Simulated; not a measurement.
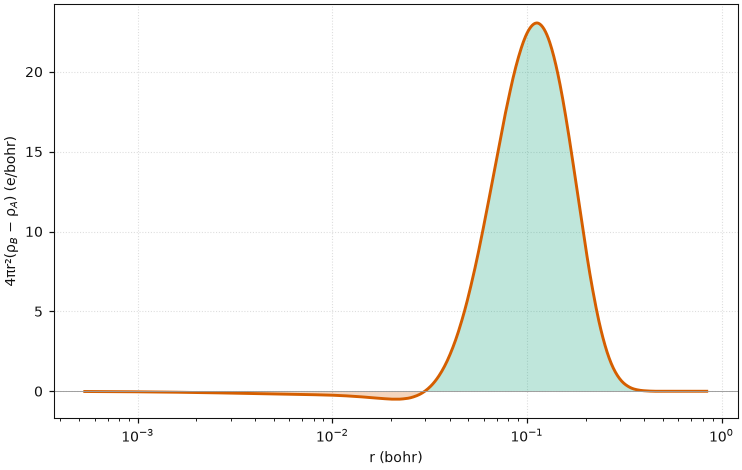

Two charge states of plutonium were computed: Pu⁶⁹⁺ in [Ar] 3d7 (3d3/2: 4, 3d5/2: 3); Pu⁷²⁺ in [Ar] 3d4 (3d3/2: 4). All numbers are computed, not measured: Dirac Kohn-Sham, PBEsol, spin-unpolarised, spherical densities, finite nucleus (the in-house radial solver).

The plot shows the radial density of run B less that of run A; on the logarithmic r axis, areas aren't charges.

Assign A and B and describe the change of the density.

A is Pu⁷²⁺ in [Ar] 3d4 (3d3/2: 4); B is Pu⁶⁹⁺ in [Ar] 3d7 (3d3/2: 4, 3d5/2: 3). B holds 3.0 electrons more than A where the difference is positive (most at r = 0.11 bohr) and hardly less anywhere, a net change of +3. The energy of B less that of A is −25.62 keV.

Run times: of two timed runs behind this, the shorter took 0.07 s of wall time and the longer 0.08 s, on one thread (processor not recorded).
